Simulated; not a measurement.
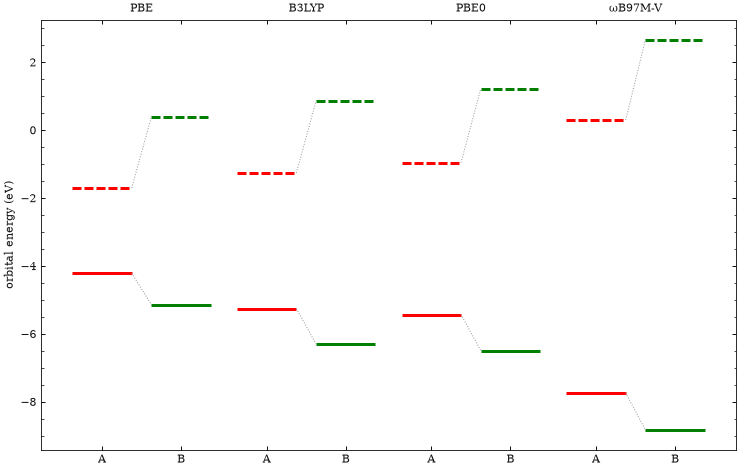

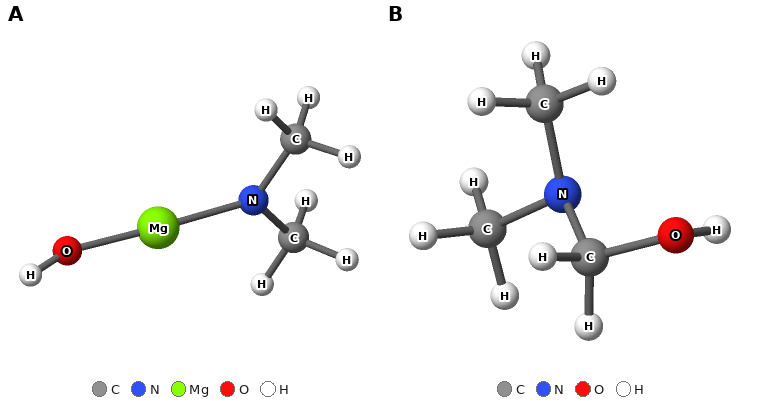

One change: A, C₂H₇MgNO (SMILES C[N](C)[Mg][OH]), becomes B, C₃H₉NO (SMILES CN(C)CO). MgHO (bound through Mg) on N is replaced by CH₃O (bound through C). HOMO (solid) and LUMO (dashed) computed in def2-TZVPP at PBE0-D4/def2-TZVP geometries, both minima by their frequencies, gas phase. Empty levels above zero depend strongly on the basis.

Q: What does the change do to HOMO and LUMO?

A: PBE: the HOMO falls by 0.93 eV, the LUMO rises by 2.10 eV, and the separation goes from 2.51 to 5.54 eV. B3LYP: the HOMO falls by 1.05 eV, the LUMO rises by 2.12 eV, and the separation goes from 4.00 to 7.17 eV. PBE0: the HOMO falls by 1.06 eV, the LUMO rises by 2.17 eV, and the separation goes from 4.47 to 7.71 eV. ωB97M-V: the HOMO falls by 1.10 eV, the LUMO rises by 2.36 eV, and the separation goes from 8.04 to 11.50 eV.

Q: Do the functionals agree on the effect?

A: They agree on the direction for both levels; the HOMO shift lies between −1.10 and −0.93 eV and the LUMO shift between 2.10 and 2.36 eV, while the separations themselves differ by up to 6.0 eV between functionals.

Note: one conformer of each flexible molecule.
